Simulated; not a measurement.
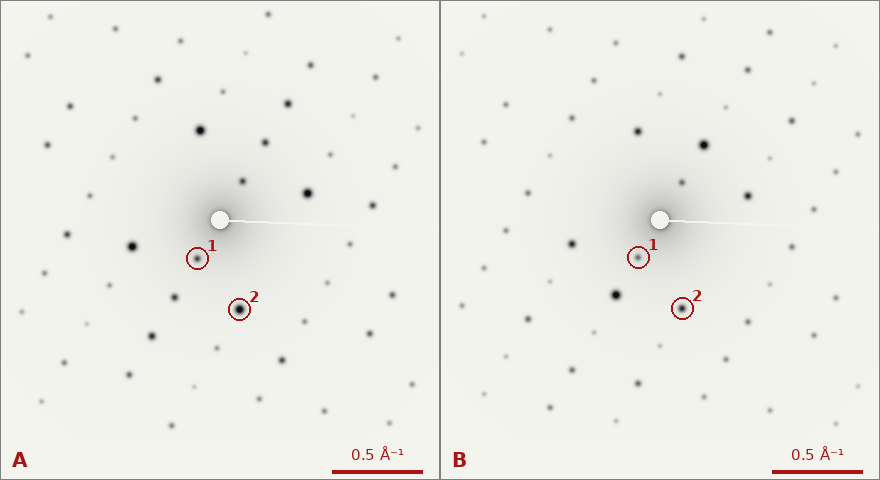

Kinematic electron diffraction patterns (300 kV, B = 0.5 Å², same scale) along [111] of the run's own cell, for the start and the end of one relaxation of Si2B3 with DFT PBE, scalar-relativistic, plane waves, PAW. k mesh 8×8×12. The start is a generated model structure, and the relaxation ends in the nearest stationary point of its symmetry, not necessarily the ground state. Spot 1 is -1 1 0 and spot 2 is -2 1 1 in both.

Start structure:

```
Si B
1.0
     5.66636    0.00000    0.00000
     0.00000    5.66636    0.00000
     0.00000    0.00000    3.09611
Si B
4 6
Direct
  0.35010 0.85010 0.00000
  0.14990 0.35010 0.00000
  0.64990 0.14990 0.00000
  0.85010 0.64990 0.00000
  0.00000 0.00000 0.00000
  0.50000 0.50000 0.00000
  0.17074 0.67074 0.50000
  0.32926 0.17074 0.50000
  0.82926 0.32926 0.50000
  0.67074 0.82926 0.50000
```

Which pattern belongs to the start structure, and which to the relaxed one?

Answer. A is the start: its cell gives d(1) = 4.007 Å, d(2) = 1.961 Å and an angle of 42.8°. B is the relaxed structure, with d(1) = 4.135 Å (+3.2 %), d(2) = 1.971 Å (+0.5 %) and 44.3°.

Name reflections whose intensity changes strongly on relaxation.

Answer. 3 -3 0 goes from 31 to 0.51 % of the strongest spot; 4 -3 -1 goes from 0.25 to 8.8 % of the strongest spot; 2 -2 0 goes from 21 to 100 % of the strongest spot.

What did the relaxation do to the structure and the energy?

Answer. The volume changed by +3.2 % to 10.26 Å³ an atom; with the mean shift removed, the atoms moved by up to 0.62 Å relative to the cell; the space group stayed P4/mbm (No. 127); the free energy fell by 340 meV an atom. Relaxed cell: a = 5.847 Å, b = 5.847 Å, c = 3.000 Å, α = 90.00°, β = 90.00°, γ = 90.00°.

Timing: the PBE cell relaxation behind this (10 atoms in its input) took 11 min on one thread of Intel Xeon Platinum 8259CL (Skylake/Cascade Lake), with a peak memory of 0.55 GiB. The command was `dft run input.yaml --threads 1 --pin off --max-ram 2560MiB --backend cpu --events-out ev --progress --plain --runs-dir out`. The host was shared, so the time is rough. The program was a development build.
